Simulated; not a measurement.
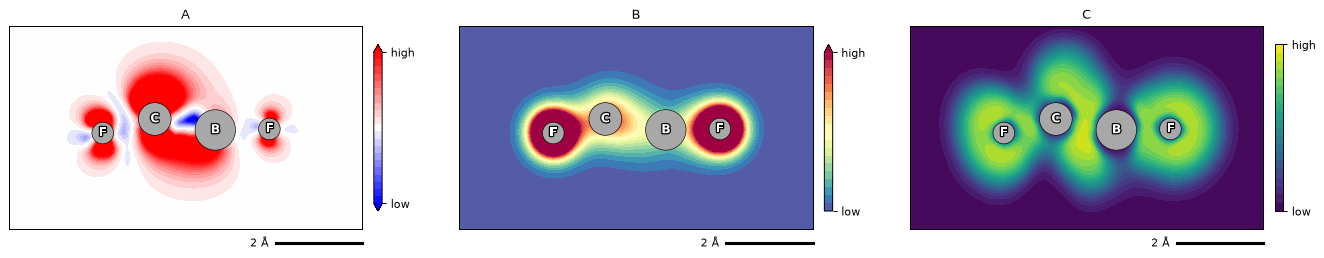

CBF₂ (charge +1, triplet): 3 fields on the molecular plane, with unlabelled colour scales. Grey discs cover the atomic cores.

Geometry: B3LYP/6-31G*.

Theory: isolated molecule in a Gaussian basis; Kohn-Sham density functional theory, functional PBE0.

```xyz
4

C     0.1931   -1.2453   -0.7773
B    -0.6931   -0.3243   -0.1590
F    -1.2988    0.6518    0.3313
F     0.5489   -2.3688   -1.1731
```

The panels show electron density, electron localisation function and spin density in some order. Assign them.

Answer. Panel A: spin density (confined to the atoms that carry the unpaired spin). Panel B: electron density. Panel C: electron localisation function. From the grid: C–F (1.24 Å): the density is about 3 e/Å³ at the midpoint; the ELF peaks at about 0.80 between the atoms (a polar covalent bond). B–F (1.25 Å): ρ at the midpoint is about 2.7 e/Å³; the ELF peaks at about 0.85 between the atoms; a polar covalent bond.

The run behind this (4 atoms in its input) needed 4.5 s of wall time on one thread of Intel Xeon 6975P-C (Granite Rapids). Command: `dft run input.yaml --threads 1 --pin off --max-ram 2610MiB --events-out events.jsonl --progress --plain --runs-dir runs`. The host was shared, and the program was a development build.
